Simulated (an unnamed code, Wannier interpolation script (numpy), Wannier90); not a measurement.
# Spin Hall response of free-standing square Cu monolayer, spacing 2.603 A

Wanted: a Wannier model of free-standing square Cu monolayer, spacing 2.603 A with spin–orbit coupling and its spin Hall conductivity.

Calculated with the unnamed code; PBE, plane waves, spinors with spin–orbit coupling; Wannier interpolation.

## (1) Starting point

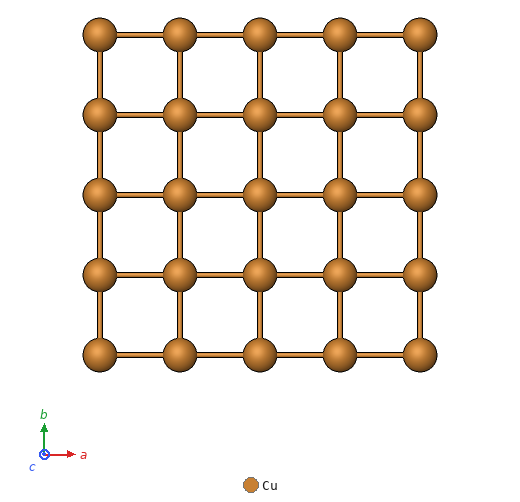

Start, viewed from above; copper orange. 4×4×1 cells are drawn. Some periodic images of atoms are drawn too.

The cell holds 1 atom: 1 Cu. Cell: a = 2.603 Å, b = 2.603 Å, c = 14.000 Å, α = 90.0°, β = 90.0°, γ = 90.0°. model lattice. Vacuum lies along c.

Coordinates:

```cif
data_structure
_symmetry_space_group_name_H-M 'P 1'
_symmetry_Int_Tables_number 1
_cell_length_a 2.6030
_cell_length_b 2.6030
_cell_length_c 14.0000
_cell_angle_alpha 90.000
_cell_angle_beta 90.000
_cell_angle_gamma 90.000
_cell_volume 94.86
loop_
_atom_site_label
_atom_site_type_symbol
_atom_site_fract_x
_atom_site_fract_y
_atom_site_fract_z
_atom_site_occupancy
Cu1 Cu 0.00000 0.00000 0.50000 1
```

 

## (2) Self-consistent run

Anomalous and spin Hall currents need spin–orbit coupling here, so the states are spinors from the start. The run fixes the density and the energy scale for the windows of the Wannier step. With the coupling on, the direction of the moments lowers the symmetry and decides which components may be finite. A path through the zone is solved too, as a test for the model.

Starting order: parallel moments, majority spin along (0.00, 0.00, 1.00).

input.yaml

```yaml
crystal:
  lattice:
    - [2.603, 0.0, 0.0]
    - [0.0, 2.603, 0.0]
    - [0.0, 0.0, 14.0]
  atoms:
    - { symbol: Cu, position: [0.0, 0.0, 0.5], spin: 0.5, spin_axis: [0.0, 0.0, 1.0] }
kpoints:
  mp_grid: { grid: [8, 8, 1] }
  band_path:
    path: [[0.0, 0.0, 0.0], [0.0, 0.5, 0.0], [0.5, 0.5, 0.0], [0.0, 0.0, 0.0]]
    npoints: 15
scf:
  occupations: { method: fermi_dirac, width: 0.05 }
  n_extra_bands: 9
  max_iter: 120
hamiltonian:
  xc: pbe
  pseudopotentials: { kind: nc_fr }
magnetization:
  noncollinear: true
  spin_orbit: true
basis:
  ecutwfc: 1000.0
output:
  write_bands: true
  eigenvalues: true
checkpoint:
  write: ck
```

Run with:

```
$ dft run input.yaml --threads 2 --pin off --max-ram 6144MiB --backend cpu --events-out ev --progress --plain --runs-dir out
```

Numbers of over 12 decimals in the logs are rounded to 6 here.

What it wrote:

```text
Warning: basis.ecutwfc = 1000 eV is below the records' recommended 1251.723767 eV, and the density's cutoff is lower with it unless basis.ecutrho_ratio is high enough to keep the records' density cutoff: compare with a run at a higher cutoff
scf.n_extra_bands = 9 over 19 filled bands (N_el = 19.0): the run solves 28 bands
Engine: dft, aarch64-unknown-linux-gnu
Pseudopotentials: kind: nc_fr
Pseudopotential: Cu, nc_fr, valence charge 19, recommended cutoff 1251.723767 eV (normal), Cu.nc_fr.paw (PseudoDojo's, or run here from an input of PseudoDojo's: the run reads no file of this project's for it)
Functional definition: PBE
  parameter kappa = 0.804
  parameter beta = 0.066725
  exchange = pbe_x(kappa = kappa, mu = beta*pi^2/3)
  correlation = pbe_c(beta = beta)
Crystal: 1 atoms, lattice volume = 94.859 Å³
Basis set: ecut = 1000 eV, 6825 PW (Γ)
Bands: 28, of which v1, the nominal top of the filled ones, is band 19 counted from 1 (18 counted from 0)
Symmetry: 8 space group operations + 8 with time reversal
Magnetic group: BNS 123.345 (UNI 1005), of the structure as read, at distance tolerance 4.6e-5 Å
k-points: 15 of 64 (time reversal used)
Projection manifold: j_resolved (fully-relativistic pseudo-atomic orbitals)
Non-local potential: Cu, projectors of the file, l = 0: 2, l = 1: 4, l = 2: 4
Initial density: superposition of atomic densities (neutral atoms: chi_scale 0, normalization atom)
Starting moments: Σ|m| = 0.5 μB on 1 of 1 site
Initial wavefunctions: pseudopotential atomic-orbital guess
Functional: x = pbe(κ = 0.804, μ = 0.219515), c = pbe(β = 0.066725)
SCF iter   1: F=—  HF=-5156.815271 eV  |F-HF|=—  |Δ(HF+E_count)|=         —  Δρ=5.31e-2  dr2=1.91e0  dr2_m=2.00e-1  ethr=3.10e-3  |M|=1.40e-1 ∫|m|=1.98e-1 μB  |m|>n=1.4e-1 m-floor=1.4e-1 τ_xc=0.0e0 mc-row=1.4e-1  β_m=0.30  ⟨swp⟩=9.0  Hψ=2580  notcnv=0  defer=16
preconditioner: auto → none  [metal: Δε(μ)=0.033 eV  Ē_g=7.266 eV  σ=0.050 eV  W_gap=0.16  n_scr=8 (ndim 8)  ℏωp=12.6 eV  f_vac=0.725  D(μ)=1.35/eV (n_scr^D=6)  sad-step TF]
SCF iter   2: F=—  HF=-5156.507773 eV  |F-HF|=—  |Δ(HF+E_count)|=   3.07e-1  Δρ=2.84e-2  dr2=5.16e-2  dr2_m=1.75e-1  ethr=3.10e-3  |M|=9.07e-2 ∫|m|=9.24e-2 μB  |m|>n=1.2e-1 m-floor=1.2e-1 τ_xc=6.5e-5 mc-row=1.2e-1 uncertified=16  β_m=0.30  ⟨swp⟩=2.1  Hψ=760  notcnv=0  defer=37
SCF iter   3: F=—  HF=-5156.515130 eV  |F-HF|=—  |Δ(HF+E_count)|=   7.36e-3  Δρ=2.16e-2  dr2=2.17e-2  dr2_m=1.01e-1  ethr=2.71e-4  |M|=7.39e-2 ∫|m|=7.48e-2 μB  |m|>n=9.8e-2 m-floor=9.9e-2 τ_xc=5.4e-5 mc-row=9.9e-2  β_m=0.30  ⟨swp⟩=1.7  Hψ=458  notcnv=0  defer=66
SCF iter   4: F=—  HF=-5156.520123 eV  |F-HF|=—  |Δ(HF+E_count)|=   4.99e-3  Δρ=1.67e-2  dr2=3.17e-4  dr2_m=6.04e-2  ethr=1.14e-4  |M|=5.80e-2 ∫|m|=5.86e-2 μB  |m|>n=3.3e-3 m-floor=3.6e-3 τ_xc=5.1e-5 mc-row=3.6e-3 uncertified=1990  β_m=0.30  ⟨swp⟩=2.2  Hψ=574  notcnv=0  defer=66
SCF iter   5: F=—  HF=-5156.524328 eV  |F-HF|=—  |Δ(HF+E_count)|=   4.20e-3  Δρ=1.27e-2  dr2=9.65e-5  dr2_m=3.49e-2  ethr=1.67e-6  |M|=4.77e-2 ∫|m|=4.80e-2 μB  |m|>n=2.4e-3 m-floor=2.9e-3 τ_xc=6.0e-5 mc-row=2.9e-3 uncertified=6546  β_m=0.30  ⟨swp⟩=2.4  Hψ=594  notcnv=0  defer=66
SCF iter   6: F=—  HF=-5156.526906 eV  |F-HF|=—  |Δ(HF+E_count)|=   2.58e-3  Δρ=9.62e-3  dr2=1.61e-6  dr2_m=2.01e-2  ethr=5.08e-7  |M|=3.95e-2 ∫|m|=3.97e-2 μB  |m|>n=1.8e-3 m-floor=1.9e-3 τ_xc=5.3e-5 mc-row=1.9e-3 uncertified=10824  β_m=0.30  ⟨swp⟩=2.1  Hψ=708  notcnv=0  defer=66
Mixer restart at iter 6: flushing history
spin-set hold released at iteration 6 (site moments contracting): the magnetisation degrees of freedom join the quasi-Newton model from the next iteration; the mixer history was flushed
SCF iter   7: F=—  HF=-5156.528306 eV  |F-HF|=—  |Δ(HF+E_count)|=   1.40e-3  Δρ=7.33e-3  dr2=1.08e-6  dr2_m=1.17e-2  ethr=5.26e-10  |M|=3.27e-2 ∫|m|=3.28e-2 μB  |m|>n=1.7e-3 m-floor=1.7e-3 τ_xc=3.8e-5 mc-row=1.7e-3 uncertified=8010  β_m=0.65  ⟨swp⟩=12.9  Hψ=2343  notcnv=0
SCF iter   8: F=—  HF=-5156.530339 eV  |F-HF|=—  |Δ(HF+E_count)|=   2.03e-3  Δρ=3.90e-4  dr2=4.32e-6  dr2_m=3.31e-5  ethr=5.68e-9  |M|=7.27e-3 ∫|m|=7.49e-3 μB  |m|>n=1.2e-3 m-floor=1.2e-3 τ_xc=8.8e-6 mc-row=1.2e-3 uncertified=364  β_m=0.82  ⟨swp⟩=4.1  Hψ=1065  notcnv=0
SCF iter   9: F=—  HF=-5156.530363 eV  |F-HF|=—  |Δ(HF+E_count)|=   2.35e-5  Δρ=2.26e-4  dr2=3.21e-5  dr2_m=3.70e-6  ethr=5.68e-9  |M|=4.28e-3 ∫|m|=4.47e-3 μB  |m|>n=1.1e-3 m-floor=1.1e-3 τ_xc=7.4e-6 mc-row=1.1e-3  β_m=0.78  ⟨swp⟩=3.1  Hψ=931  notcnv=0  defer=6
SCF iter  10: F=—  HF=-5156.530367 eV  |F-HF|=—  |Δ(HF+E_count)|=   4.13e-6  Δρ=2.46e-4  dr2=3.77e-5  dr2_m=1.79e-6  ethr=5.68e-9  |M|=3.36e-3 ∫|m|=3.52e-3 μB  |m|>n=1.1e-3 m-floor=1.1e-3 τ_xc=8.6e-6 mc-row=1.1e-3  β_m=0.61  ⟨swp⟩=3.1  Hψ=806  notcnv=0  defer=6
SCF iter  11: F=—  HF=-5156.530362 eV  |F-HF|=—  |Δ(HF+E_count)|=   4.82e-6  Δρ=4.02e-5  dr2=5.59e-7  dr2_m=3.53e-7  ethr=5.68e-9  |M|=2.03e-3 ∫|m|=2.15e-3 μB  |m|>n=1.1e-3 m-floor=1.1e-3 τ_xc=6.7e-6 mc-row=1.1e-3  β_m=0.81  ⟨swp⟩=3.1  Hψ=754  notcnv=0  defer=6
SCF iter  12: F=—  HF=-5156.530364 eV  |F-HF|=—  |Δ(HF+E_count)|=   1.59e-6  Δρ=6.46e-6  dr2=9.48e-9  dr2_m=9.08e-9  ethr=5.26e-10  |M|=3.18e-4 ∫|m|=3.43e-4 μB  |m|>n=1.1e-3 m-floor=1.1e-3 τ_xc=1.1e-6 mc-row=1.1e-3  β_m=0.80  ⟨swp⟩=5.9  Hψ=1500  notcnv=0
SCF iter  13: F=—  HF=-5156.530364 eV  |F-HF|=—  |Δ(HF+E_count)|=   4.16e-8  Δρ=1.27e-6  dr2=2.33e-11  dr2_m=3.51e-10  ethr=4.99e-11  |M|=2.53e-5 ∫|m|=2.98e-5 μB  |m|>n=1.1e-3 m-floor=1.1e-3 τ_xc=6.3e-8 mc-row=1.1e-3  β_m=0.89  ⟨swp⟩=4.5  Hψ=1242  notcnv=0
SCF iter  14: F=—  HF=-5156.530364 eV  |F-HF|=—  |Δ(HF+E_count)|=  5.20e-10  Δρ=2.98e-7  dr2=5.17e-12  dr2_m=1.94e-11  ethr=1.00e-12  |M|=1.51e-6 ∫|m|=2.47e-6 μB  |m|>n=1.1e-3 m-floor=1.1e-3 τ_xc=3.5e-9 mc-row=1.1e-3  β_m=0.94  ⟨swp⟩=3.9  Hψ=1250  notcnv=0
SCF iter  15: F=-5156.530364 eV  HF=-5156.530364 eV  |F-HF|=1.82e-12  |Δ(HF+E_count)|=  1.00e-11  Δρ=4.06e-8  dr2=6.40e-14  dr2_m=3.59e-13  ethr=1.00e-12  |M|=2.05e-6 ∫|m|=2.11e-6 μB  |m|>n=1.1e-3 m-floor=1.1e-3 τ_xc=7.4e-11 mc-row=1.1e-3  ⟨swp⟩=2.9  Hψ=972  notcnv=0
WARN: the starting moments were not kept: the SCF closed with an absolute magnetisation of 2.1e-6 μB, where they sum to 0.5 μB in size (1 site). That is at most 0.1 of that sum. Measured as dr2_m measures the in/out step, that magnetisation stands 7.4e-13 eV from none, at or under the dr2_threshold of 1.0e-7 eV: it is no larger than a step whose dr2_m would equal this threshold. The system may hold no moment; this SC [...]
SCF 1 converged in 15 iterations: F = -5156.530364 eV  dr2 = 6.40e-14
NSCF: frozen V_eff on 46 k-points
SCF converged after 15 iterations
Magnetization: |M| = 0.0000 μB,  M = (+0.0000, -0.0000, -0.0000) μB
Absolute magnetization: 0.0000 μB (∫|m|)
  site 0: m = (-0.0000, -0.0000, -0.0000) μB, |m| = 0.0000 μB  (R = 1.07 Å)
Free energy (F): -5156.530364 eV
Harris-Foulkes:  -5156.530364 eV  (|F-HF|=1.82e-12)
Internal energy: -5156.521987 eV  (E = F + TS)
E sigma→0 (E₀):  -5156.526175 eV
Entropy (-TS):   -0.008377 eV (-8.377 meV/atom)
Fermi energy:    -2.244846 eV
--- Per-component energies (eV) ---
  E_band       = -691.528311
  E_kinetic    = 2371.418168
  E_local      = -13927.987510  (includes V_loc(G=0)·N_el)
  E_nonlocal   = -911.773296
  E_hartree    = 6215.369866
  E_xc         = -632.970547
  E_vxc        = -653.925409  (∫ρ·V_xc dr)
  E_ewald      = 1729.421332
  E_smearing   = -0.008377  (= −TS)
  E_closure    = 0.000000  (closes the sum)
  Σ components = -5156.530364   (vs F -5156.530364, Δ=0.00e0)
--- Band table (eV; the first three rows and the last of 15) ---
  k-point 0: bands = [... 15 lower, -3.0113, -2.9722, -2.9722, -2.8002, -2.8002, -0.7260, -0.7260, 2.3558, ... 5 higher]
  k-point 1: bands = [... 15 lower, -3.1850, -2.9997, -2.9997, -2.8719, -2.8719, -0.2450, -0.2450, 2.6934, ... 5 higher]
  k-point 2: bands = [... 15 lower, -3.3440, -3.1245, -3.1245, -2.9066, -2.9066, 0.9713, 0.9713, 3.7084, ... 5 higher]
  k-point 14: bands = [... 15 lower, -2.9822, -2.4820, -2.4820, 3.8055, 3.8055, 3.9423, 3.9423, 6.7153, ... 5 higher]
```

It took 41 s on 2 threads of Arm Neoverse V2, shared host; peak memory 0.75 GiB.

Reading the cycles: dr2 is the Hartree energy of the density residual (eV), the measure of convergence; HF is the Harris–Foulkes estimate of the energy, which meets the free energy F at convergence.

Numbers from this step:

| Property | Result |
| --- | --- |
| Fermi energy | -2.245 eV |
| magnetization | 0 μB |

The spin moment about the atom, smooth weight 0.5 Å wide vanishes on all atoms.

The moments are lost.

The cutoff lies under the one recommended for these potentials, to save time; total energies need not be converged at it.

## (3) The Wannier set

Hall sums need up to millions of k-points, far too many to solve directly. Wannier functions carry the Hamiltonian from a coarse mesh to any point. States in the frozen window are kept exactly on the mesh, and the wide outer window gives the s and p orbitals states to project on.

Trial orbitals: Cu 4s, Cu 4p and Cu 3d (18 spinor functions). The windows are counted from the Fermi energy of the run before: outer to 38.0 eV above it, frozen to 3.0 eV.

input.yaml, the sections that differ from step 2:

```yaml
kpoints:
  mp_grid: { grid: [8, 8, 1] }
checkpoint:
  read: ck
  post_process_only: true
output:
  wannier:
    kmesh: [5, 5, 1]
    projections:
      - { species: Cu, l: s, shell: 4 }
      - { species: Cu, l: p, shell: 4 }
      - { species: Cu, l: d, shell: 3 }
    seedname: w
    disentanglement: { window: [-6.81, 35.76], frozen_window: [-6.81, 0.76] }
# crystal, scf, hamiltonian, magnetization, basis: as in step 2
```

What it wrote:

```text
[...]
Cu: the file doesn't list 4p, so it is added from the neutral free atom
[...]
Crystal: 1 atoms, lattice volume = 94.859 Å³
Basis set: ecut = 1000 eV, 6825 PW (Γ)
Bands: 28, of which v1, the nominal top of the filled ones, is band 19 counted from 1 (18 counted from 0)
Symmetry: 8 space group operations + 8 with time reversal
[...]
k-points: 15 of 64 (time reversal used)
Projection manifold: j_resolved (fully-relativistic pseudo-atomic orbitals)
[...]
Stability of the state it starts from, as read at its close in the noncollinear treatment: not read negative (Ritz values of 1 − χ₀K, real part plus size of imaginary part, from 0.42 to 0.47, by its mixing steps under the symmetry group of the SCF that read it)
Starting moments: Σ|m| = 0.5 μB on 1 of 1 site; this step starts from the density that it was given
[...]
NSCF: frozen V_eff on 15 k-points
SCF 1: post-processed at a frozen density
[...]
WARN: eigensolver did not converge (k=2): 2 band(s) unlocked after 20 sweeps at ethr=2.47e-12 eV (storage-precision floor; scheduled 1.00e-12 eV) (lowest unlocked band 26, counted from 0; max residual 1.20e-5 eV among the unlocked bands, 1.20e-5 eV over every band; other slots of this pass that fall short are told together in one closing line; warning suppressed until the next SCF loop or pass starts)
WARN: eigensolver did not converge in 5 slots of this pass, the one above among them; of largest residual over every band (k=7): 2 band(s) unlocked (lowest unlocked band 26, counted from 0; max residual 1.54e-4 eV among the unlocked bands, 1.54e-4 eV over every band); of lowest unlocked band (k=2): band 26
the Wannier pass solved 9 of the 25 points of its mesh, and has the states at the others by symmetry: states obtained by the crystal's operations at points that were solved too leave a residual of 5.17e-13 eV (read by the count's bands and the next), within 1.11e-5 eV
[...]
post-processed at a frozen density (a non-self-consistent diagonalisation pass)
Frozen density: held to its close (this run's Kohn–Sham map moves it by 1.019 times the closing residual that it is held to, a close tighter than 2.5e-8 e/Å³ being held as that figure; up to 4 times is held)
Magnetization: |M| = 0.0000 μB,  M = (+0.0000, -0.0000, -0.0000) μB
Absolute magnetization: 0.0000 μB (∫|m|)
  site 0: m = (-0.0000, -0.0000, -0.0000) μB, |m| = 0.0000 μB  (R = 1.07 Å)
Free energy (F): -5156.530364 eV
[...]
Internal energy: -5156.521987 eV  (E = F + TS)
E sigma→0 (E₀):  -5156.526175 eV
Entropy (-TS):   -0.008377 eV (-8.377 meV/atom)
Fermi energy:    -2.244846 eV
[...]
--- Band table (eV; the first three rows and the last of 15) ---
  k-point 0: bands = [... 15 lower, -3.0113, -2.9722, -2.9722, -2.8002, -2.8002, -0.7260, -0.7260, 2.3558, ... 5 higher]
  k-point 1: bands = [... 15 lower, -3.1850, -2.9997, -2.9997, -2.8719, -2.8719, -0.2450, -0.2450, 2.6934, ... 5 higher]
  k-point 2: bands = [... 15 lower, -3.3440, -3.1245, -3.1245, -2.9066, -2.9066, 0.9713, 0.9713, 3.7084, ... 5 higher]
  k-point 14: bands = [... 15 lower, -2.9822, -2.4820, -2.4820, 3.8055, 3.8055, 3.9423, 3.9423, 6.7153, ... 5 higher]
```

Run time: 3.1 min. Hardware: 2 threads; peak memory 1.6 GiB; 6 min of CPU time.

The run warns that some states missed the solver's threshold; the test on the path below shows whether that reached the model.

The run wrote the overlaps, projections and energies for the next step.

(Continued in part 2 of 2.)

[Logs and program files are shortened in this print: banners, set-up blocks, solver, clock and traceback lines can be left out without a mark of their own.]

[Logs are printed without paths, hosts, clocks, repeated set-up lines and the standing remarks that a program may print on its own settings, such as how far it seeks lower states.]

[Hosts, paths, dates, database ids (printed as entryN), source tags and the programs' standing remarks are cut or masked in the printed files.]

[Where a cell is said to come from a database of computed structures, the database is the Materials Project.]

[Lattice constants of own cells that a recipe calls measured were typed without a cited source.]

[This study's Quantum ESPRESSO runs used version 7.5.]
